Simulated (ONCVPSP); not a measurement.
**An ONCV potential for P, from input to tests**

Do these settings give a usable potential? It is generated, then checked for transferability, scattering, ghosts and hardness.

The numbers are computed with ONCVPSP 4.0.1.1 (patched build) (PBE, scalar-relativistic, spin-unpolarised reference atom).

### Step 1. The design

Typed settings, in words:

- element: phosphorus (P, Z = 15)
- type: optimised norm-conserving Vanderbilt (ONCV)
- frozen core: [Ne]
- valence charge: 5
- reference configuration: 3s2 3p3
- partial waves: 3s: rc 1.30 bohr, ncon 4, nbas 7, qcut 4.8 1/bohr, 2 projectors, debl 2.1 Ha; 3p: rc 1.90 bohr, ncon 5, nbas 8, qcut 3.8 1/bohr, 1 projector; d scattering state at 0.11 Ha: rc 2.05 bohr, ncon 4, nbas 9, qcut 5.3 1/bohr, 3 projectors, debl 3 Ha
- local potential: polynomial inside 1.30 bohr (lpopt 5, dvloc0 4 Ha)
- core correction: not asked for

The nodes and maxima of the atom's own shells, from an earlier all-electron run, set the scale for the radii.

All-electron outer shells of the reference configuration (PBE, scalar-relativistic, ld1.x):

| shell | level (eV) | outermost node (bohr) | outermost maximum (bohr) |
| --- | --- | --- | --- |
| 2s | -173.99 | 0.14 | 0.42 |
| 2p | -124.49 | – | 0.36 |
| 3s | -13.97 | 0.65 | 1.58 |
| 3p | -5.51 | 0.64 | 1.83 |

### Step 2. The generation run

P.dat

```
# ATOM AND REFERENCE CONFIGURATION
# atsym  z   nc   nv     iexc    psfile
  P 15.00    3    2        4      upf
#
#   n    l    f
    1    0    2.00
    2    0    2.00
    2    1    6.00
    3    0    2.00
    3    1    3.00
#
# PSEUDOPOTENTIAL AND OPTIMIZATION
# lmax
    2
#
#   l,   rc,      ep,       ncon, nbas, qcut
    0    1.30    0.00    4    7    4.80
    1    1.90    0.00    5    8    3.80
    2    2.05    0.11    4    9    5.30
#
# LOCAL POTENTIAL
# lloc, lpopt,  rc(5),   dvloc0
    4    5    1.30    4.00
#
# VANDERBILT-KLEINMAN-BYLANDER PROJECTORs
# l, nproj, debl
    0    2    2.10
    1    1    2.10
    2    3    3.00
#
# MODEL CORE CHARGE
# icmod, fcfact, rcfact
    0    0.00    0.00
#
# LOG DERIVATIVE ANALYSIS
# epsh1, epsh2, depsh
   -2.00    5.00    0.02
#
# OUTPUT GRID
# rlmax, drl
    6.00    0.01
#
# TEST CONFIGURATIONS
# ncnf
    4
# nvcnf
#   n    l    f
    2
    3    0    2.00
    3    1    2.00
#
    2
    3    0    2.00
    3    1    1.00
#
    2
    3    0    2.00
    3    1    0.00
#
    2
    3    0    2.00
    3    1    2.50
#
```

The run is started by

```bash
oncvpsp.x < P.dat > P.out
```

What the program wrote to P.out (without the consistency checks and plot data):

```text
ONCVPSP  (Optimized Norm-Conservinng Vanderbilt PSeudopotential)
scalar-relativistic version 4.0.1.1, modified

#   n    l    f        energy (Ha)
    1    0    2.00    -7.6591891E+01
    2    0    2.00    -6.3940627E+00
    2    1    6.00    -4.5750485E+00
    3    0    2.00    -5.1336413E-01
    3    1    3.00    -2.0237180E-01

Reference configufation results
  iterations    26
  all-electron total energy (Ha)   -3.41902143D+02

Begin loop to  construct optimized pseudo wave functions
and semi-local pseudopoentials for all angular momenta

   Wellstate for l =  0  n =  4
     eigenvalue =   1.5866
     asymptotic potential =   2.0866
     half-point radius =  2.4939

Calculating optimized projector #   1

 for l=   0

    Fraction of norm inside rc  0.202351
    Optimizing pswf for qcut=   4.81 a_B^-1,  ecut=  11.56 Ha
    Residual kinetic energy error=  8.55D-04 Ha

    Energy error per electron        Cutoff
         Ha          eV             Ha
         0.01000     0.27211        6.71
         0.00100     0.02721       11.26
         0.00010     0.00272       65.72
         0.00001     0.00027       82.08

Calculating optimized projector #   2

 for l=   0

    Fraction of norm inside rc  0.153761
    Optimizing pswf for qcut=   4.81 a_B^-1,  ecut=  11.56 Ha
    Residual kinetic energy error=  1.83D-02 Ha

    Energy error per electron        Cutoff
         Ha          eV             Ha
         0.01000     0.27211       13.45
         0.00100     0.02721       24.60
         0.00010     0.00272       93.58
         0.00001     0.00027      110.73

Calculating optimized projector #   1

 for l=   1

    Fraction of norm inside rc  0.372013
    Optimizing pswf for qcut=   3.80 a_B^-1,  ecut=   7.24 Ha
    Residual kinetic energy error=  4.31D-04 Ha

    Energy error per electron        Cutoff
         Ha          eV             Ha
         0.01000     0.27211        2.97
         0.00100     0.02721        4.44
         0.00010     0.00272       21.14
         0.00001     0.00027       46.98

   Wellstate for l =  2  n =  3
     eigenvalue =   0.1100
     asymptotic potential =   0.6100
     half-point radius = 10.7239

   Wellstate for l =  2  n =  5
     eigenvalue =   3.1100
     asymptotic potential =   3.6100
     half-point radius =  3.3946

   Wellstate for l =  2  n =  7
     eigenvalue =   6.1100
     asymptotic potential =   6.6100
     half-point radius =  3.8248

Calculating optimized projector #   1

 for l=   2

    Fraction of norm inside rc  0.074654
    Optimizing pswf for qcut=   5.29 a_B^-1,  ecut=  14.00 Ha
    Residual kinetic energy error=  1.99D-05 Ha

    Energy error per electron        Cutoff
         Ha          eV             Ha
         0.01000     0.27211        4.58
         0.00100     0.02721        8.61
         0.00010     0.00272       11.85
         0.00001     0.00027       19.51

Calculating optimized projector #   2

 for l=   2

    Fraction of norm inside rc  0.236008
    Optimizing pswf for qcut=   5.29 a_B^-1,  ecut=  14.00 Ha
    Residual kinetic energy error=  1.88D-02 Ha

    Energy error per electron        Cutoff
         Ha          eV             Ha
         0.01000     0.27211       15.66
         0.00100     0.02721       62.76
         0.00010     0.00272       91.84
         0.00001     0.00027      112.95

Calculating optimized projector #   3

 for l=   2

    Fraction of norm inside rc  0.130620
    Optimizing pswf for qcut=   5.29 a_B^-1,  ecut=  14.00 Ha
    Residual kinetic energy error=  9.12D-02 Ha

    Energy error per electron        Cutoff
         Ha          eV             Ha
         0.01000     0.27211       19.06
         0.00100     0.02721       34.78
         0.00010     0.00272       69.09
         0.00001     0.00027       96.17

Construct Vanderbilt / Kleinmman-Bylander projectors

B matrix Hermiticity error, ll=   0
   1   2    1.2627E-04

  Orthonormal projector coefficients -1.4206E+01  1.3739E+00

B matrix Hermiticity error, ll=   2
   1   2   -1.7188E-05
   1   3    3.1468E-05
   2   3   -1.3713E-04

  Orthonormal projector coefficients -6.1240E+00 -3.7878E+00 -8.8458E-01

Pseudoatom total energy   -6.401617

Diagnostic tests using Vanderbilt-Kleinman-Bylander pseudopotentials
  1 or more projectors used as specified by nproj input data

   l    rcore       rmatch      e in        delta e   norm test  slope test

   0   1.3064977   1.3461658  -0.5133641  -0.0000000   1.0000479   1.0000346
run_diag: lschvkbbe ERROR   2   1   0  60  1.58663586E+00  1.37797228E+00
   0   1.3064977   1.3461658   1.5866359  -0.2086636   0.2036153   0.2477365

   1   1.9045020   1.9623269  -0.2023718  -0.0000007   1.0000006   1.0000215

   2   2.0585205   2.1210216   0.1100000   0.0000025   1.0000272   1.0000272
   2   2.0585205   2.1210216   3.1100000   0.0000450   1.0000963   1.0000963
   2   2.0585205   2.1210216   6.1100000   0.0000027   1.0003157   1.0003157

 Testing for bound ghosts
   n   l    E NL Schr. Eq   E Basis Diag.   E Cutoff

       0                       -4.329898    108.78  WARNING - GHOST(-)
   1   0       -0.513364       -0.484644    108.78

   2   1       -0.202372       -0.194409     60.91

 Testing for highly-localized positive-energy ghosts
       l    <radius>/rc     E Basis Diag.   E Cutoff

Test configuration 0

   n   l     f        eae           eps        diff
   1   0  2.0000  -76.59189075
   2   0  2.0000   -6.39406272
   2   1  6.0000   -4.57504848
   3   0  2.0000   -0.51336413   -0.51336415   -1.84D-08
   3   1  3.0000   -0.20237180   -0.20237249   -6.94D-07

    Total energies and differences
      AE_ref= -3.41902143D+02  AE_tst= -3.41902143D+02  dif=  0.00D+00
      PS_ref= -6.40161657D+00  PS_tst= -6.40161657D+00  dif= -3.55D-15
      PSP excitation error=  3.55D-15

Test configuration 1

   n   l     f        eae           eps        diff
   1   0  2.0000  -76.99054902
   2   0  2.0000   -6.78485345
   2   1  6.0000   -4.96658816
   3   0  2.0000   -0.85579034   -0.85565420    1.36D-04
   3   1  2.0000   -0.52239719   -0.52234997    4.72D-05

    Total energies and differences
      AE_ref= -3.41902143D+02  AE_tst= -3.41544589D+02  dif=  3.58D-01
      PS_ref= -6.40161657D+00  PS_tst= -6.04405717D+00  dif=  3.58D-01
      PSP excitation error= -5.70D-06

Test configuration 2

   n   l     f        eae           eps        diff
   1   0  2.0000  -77.48150135
   2   0  2.0000   -7.25895834
   2   1  6.0000   -5.44219278
   3   0  2.0000   -1.24787342   -1.24725943    6.14D-04
   3   1  1.0000   -0.89209700   -0.89179249    3.05D-04

    Total energies and differences
      AE_ref= -3.41902143D+02  AE_tst= -3.40840950D+02  dif=  1.06D+00
      PS_ref= -6.40161657D+00  PS_tst= -5.34052600D+00  dif=  1.06D+00
      PSP excitation error=  1.03D-04

Test configuration 3

   n   l     f        eae           eps        diff
   1   0  2.0000  -78.05541584
   2   0  2.0000   -7.80532563
   2   1  6.0000   -5.99094681
   3   0  2.0000   -1.67625132   -1.67414277    2.11D-03

    Total energies and differences
      AE_ref= -3.41902143D+02  AE_tst= -3.39748055D+02  dif=  2.15D+00
      PS_ref= -6.40161657D+00  PS_tst= -4.24826629D+00  dif=  2.15D+00
      PSP excitation error=  7.37D-04

Test configuration 4

   n   l     f        eae           eps        diff
   1   0  2.0000  -76.77876559
   2   0  2.0000   -6.57800579
   2   1  6.0000   -4.75928111
   3   0  2.0000   -0.67726367   -0.67721885    4.48D-05
   3   1  2.5000   -0.35518017   -0.35516873    1.14D-05

    Total energies and differences
      AE_ref= -3.41902143D+02  AE_tst= -3.41763421D+02  dif=  1.39D-01
      PS_ref= -6.40161657D+00  PS_tst= -6.26288847D+00  dif=  1.39D-01
      PSP excitation error= -6.38D-06
```

It took 4.4 s on 1 thread of Neoverse-N1, shared host.

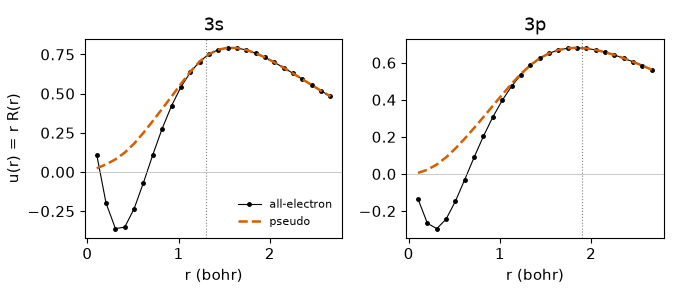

All-electron and pseudo partial waves (3s, 3p), with the matching radii dotted. The curves join 26 sampled radii.

### Step 3. The configuration tests of the same run

Excitation and ionisation energies from 3s2 3p3, with the error of the potential.

```csv
valence configuration,charge,ΔE all-electron (eV),error AE − PS (meV)
3s2 3p2,+1,9.730,-0.2
3s2 3p1,+2,28.877,+2.8
3s2 3p0,+3,58.616,+20
3s2 3p2.5,+0.5,3.775,-0.2
```

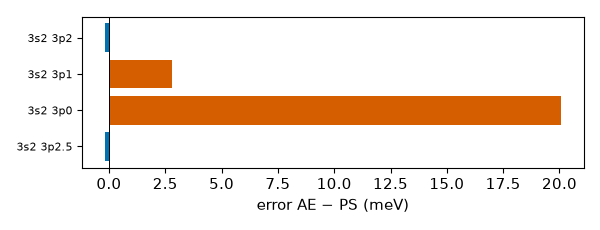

Error of the potential in each test configuration.

### Step 4. Does it scatter like the atom?

Taken from the files of the generation run. The phase is arctan(r·R′/R) of the radial function R, unwrapped, with energies in Ha. A pole is an energy at which the radial function vanishes at the test radius. The pseudo phase is shifted by a multiple of π to meet the all-electron one at the reference energy. Levels narrower than the energy grid can be missing from the poles. The last column is the largest difference on the grid between −0.5 and +0.5 Ha.

```tsv
channel	radius (bohr)	reference (Ha)	poles AE	poles PS	window around the reference with phases within 0.05 rad (Ha)	largest difference near zero (rad)
s	1.32	-0.51	4.89	4.94	the whole range	0.000
p	1.93	-0.20	1.30	1.26	below 2.5	0.002
d	2.08	0.11	1.47	1.47	the whole range	0.000
```

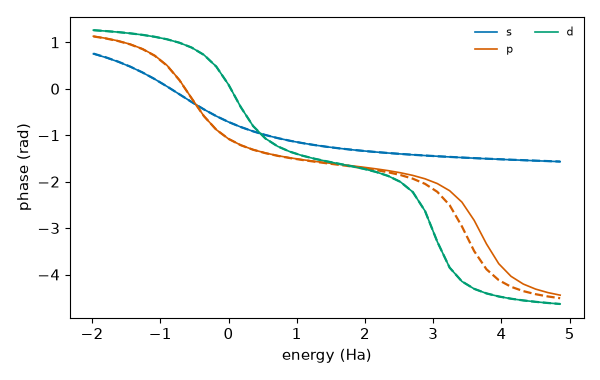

Phases by channel: all-electron solid, pseudo dashed.

### Step 5. Convergence and ghost test

From the same output: the cutoffs (Ha) at which the residual kinetic energy of the hardest occupied pseudo-wave falls to 1 and 0.1 mHa per electron are 11 Ha and 66 Ha.

The program's own ghost test: GHOST(-) flagged for s at -117.8 eV; no localised positive-energy state flagged.

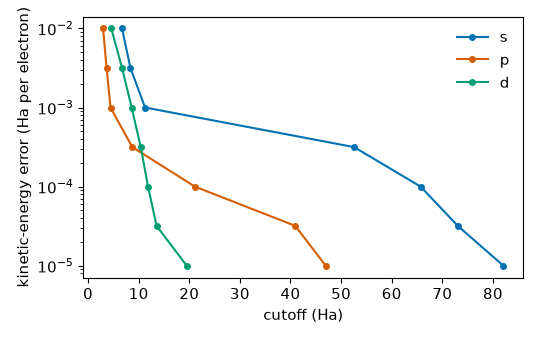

Convergence profile of the first projector's wave in each channel.

### Step 6. What came out

| quantity | value |
| --- | --- |
| cutoffs for 1 and 0.1 mHa per electron, occupied waves | 11 Ha and 66 Ha |
| bound ghosts | s at -117.82 eV |
| GHOST(+) flags | none at low energy |
| largest test error (AE − PS) | +20 meV, for 3s2 3p0 |
| largest phase difference near zero energy, channels read | 0.002 rad |

**Reading.** It has a bound ghost (s), a state that the atom doesn't have, and that rules the file out. The worst unpolarised test, 3s2 3p0, is off by 20 meV on 58.6 eV; by total energies transferability rates as good. Atomic tests can pass in spite of a ghost, since they solve only for the levels asked. By its cutoff, 11 Ha for the looser tolerance, it is soft on the atom at that tolerance. The tighter tolerance needs 66 Ha, and converged work needs a cutoff nearer that. At the looser tolerance the 3s wave is the slowest; 3p needs 4 Ha. Near zero energy the phases of the channels with partial waves agree within 0.002 rad. These are tests on the free atom; a crystal test is still owed.
